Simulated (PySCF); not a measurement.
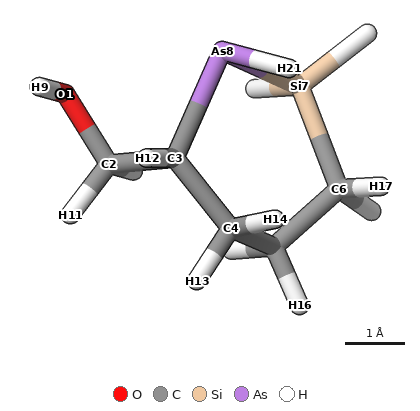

*The input geometry (stick view, seen at a tilt; atoms are numbered from 1 in the order of the input).*

## Run report: C5H13AsOSi, NMR shielding calculation

C5H13AsOSi, computed with GIAO wB97X-D/cc-pVDZ NMR shielding, non-relativistic, gas phase (PySCF 2.14.0).

The run did not end well. The geometry comes from this level: GFN2-xTB.

The input
```
{"job": {"xc": "wB97X-D", "basis": "cc-pVDZ", "scf": {"diis": false, "max_cycle": 99}, "kind": "nmr", "pop": false}, "charge": 0, "multiplicity": 1}
O      2.725823     0.399053     1.242149
C      1.829412    -0.521314     0.659569
C      1.170122     0.077027    -0.580119
C      0.059081    -0.797701    -1.164609
C     -1.119973    -1.153994    -0.256226
C     -2.072014     0.007844     0.016486
Si    -1.243068     1.411348     1.009711
As     0.704782     1.979233    -0.120806
H      3.444564     0.560823     0.619818
H      1.086050    -0.716044     1.435384
H      2.340656    -1.467530     0.425198
H      1.947817     0.144167    -1.360264
H      0.517492    -1.737403    -1.496443
H     -0.331700    -0.298249    -2.059266
H     -0.754263    -1.559029     0.690015
H     -1.676324    -1.957816    -0.750455
H     -2.432422     0.399116    -0.938324
H     -2.946333    -0.374467     0.544897
H     -0.981488     0.916019     2.372774
H     -2.204411     2.521453     1.118260
H     -0.072724     2.184409    -1.408221
```

The first line tells a small driver script what to run in PySCF; the rest is the geometry in Å.

Run on 1 CPU thread, shared host.

Launched with:
```bash
OMP_NUM_THREADS=1 python <driver script> task.json out
```

What the program printed
```
final grid: 162088 points
cycle   1  E = -2798.8107422746  dE =  4.107e-01  |g| = 6.294e-01  |ddm| = 7.938e+00
cycle   2  E = -2798.8169971366  dE = -6.255e-03  |g| = 6.618e-01  |ddm| = 1.824e+00
cycle   3  E = -2798.8003435882  dE =  1.665e-02  |g| = 7.429e-01  |ddm| = 1.730e+00
cycle   4  E = -2798.7628360830  dE =  3.751e-02  |g| = 8.589e-01  |ddm| = 1.943e+00
cycle   5  E = -2798.7282233802  dE =  3.461e-02  |g| = 9.811e-01  |ddm| = 2.234e+00
cycle   6  E = -2798.6468641908  dE =  8.136e-02  |g| = 1.159e+00  |ddm| = 2.597e+00
cycle   7  E = -2798.5814906952  dE =  6.537e-02  |g| = 1.330e+00  |ddm| = 3.045e+00
cycle   8  E = -2798.3836794509  dE =  1.978e-01  |g| = 1.625e+00  |ddm| = 3.646e+00
cycle   9  E = -2798.2548201579  dE =  1.289e-01  |g| = 1.865e+00  |ddm| = 4.360e+00
cycle  10  E = -2797.4970215515  dE =  7.578e-01  |g| = 2.552e+00  |ddm| = 5.750e+00
[... 79 cycles left out ...]
cycle  90  E = -2024.2172929490  dE =  2.772e+02  |g| = 2.058e+01  |ddm| = 2.352e+02
cycle  91  E = -2301.4056530627  dE = -2.772e+02  |g| = 1.686e+01  |ddm| = 2.352e+02
cycle  92  E = -2024.2172929490  dE =  2.772e+02  |g| = 2.058e+01  |ddm| = 2.352e+02
cycle  93  E = -2301.4056530627  dE = -2.772e+02  |g| = 1.686e+01  |ddm| = 2.352e+02
cycle  94  E = -2024.2172929490  dE =  2.772e+02  |g| = 2.058e+01  |ddm| = 2.352e+02
cycle  95  E = -2301.4056530627  dE = -2.772e+02  |g| = 1.686e+01  |ddm| = 2.352e+02
cycle  96  E = -2024.2172929490  dE =  2.772e+02  |g| = 2.058e+01  |ddm| = 2.352e+02
cycle  97  E = -2301.4056530627  dE = -2.772e+02  |g| = 1.686e+01  |ddm| = 2.352e+02
cycle  98  E = -2024.2172929490  dE =  2.772e+02  |g| = 2.058e+01  |ddm| = 2.352e+02
cycle  99  E = -2301.4056530627  dE = -2.772e+02  |g| = 1.686e+01  |ddm| = 2.352e+02
SCF not converged, last energy = -2301.4056530627
```

What the run reported

| quantity | value |
| --- | --- |
| outcome | not converged |
| total energy | −2301.405653 hartree |
| HOMO | −146.08 eV |
| LUMO | −142.98 eV |
| dipole moment | 606.93 D |
| wall time | 3.3 min |
| peak memory | 0.82 GiB |

What went wrong

Some settings of this run were drawn to be unusual or wrong. The run did not converge. At least one of its steps failed, so the values that rest on that step are not results. Spin–orbit coupling is left out, which matters for the heavy atoms.

Hardware: one thread of Arm Neoverse V1. The machine was shared with other jobs.
